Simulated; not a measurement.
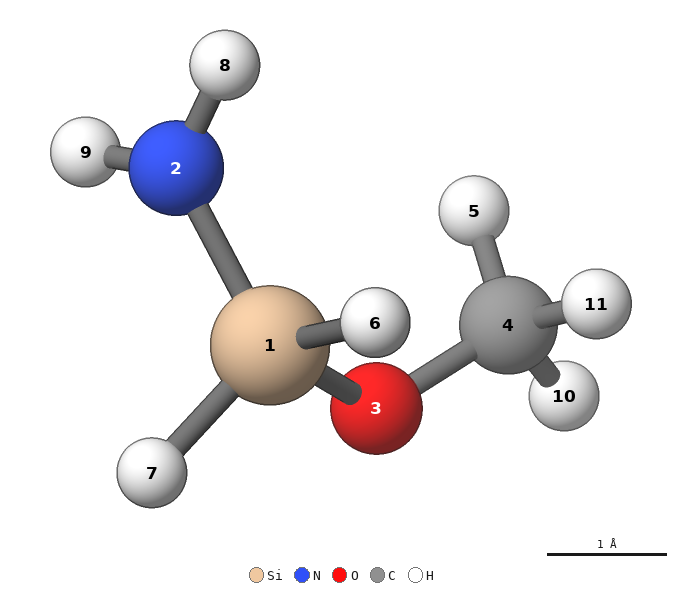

Numbered structure. The computed structure is the end point of a PBE0-D4/def2-TZVP optimisation.

How are the neighbours of atom 3 arranged?

Answer. O3 has 2 neighbours (Si1 at 1.65, C4 at 1.41 Å); the arrangement is bent.

Describe the coordination of atom 4.

Answer. C4 has 4 neighbours (O3 at 1.41, H5 at 1.10, H10 at 1.09, H11 at 1.10 Å); the arrangement is tetrahedral.

What is the geometry at Si1?

Answer. Si1 has 4 neighbours (N2 at 1.71, O3 at 1.65, H6 at 1.49, H7 at 1.48 Å); the arrangement is tetrahedral.

What is the dihedral angle N2–Si1–O3–C4?

Answer. 62° in size, that is gauche.

Timing: the PBE0-D4/def2-TZVP run behind this (11 atoms in its input) took 36 s (wall time) on 4 threads of Arm Neoverse V2. The host was shared, and the program was a development build.
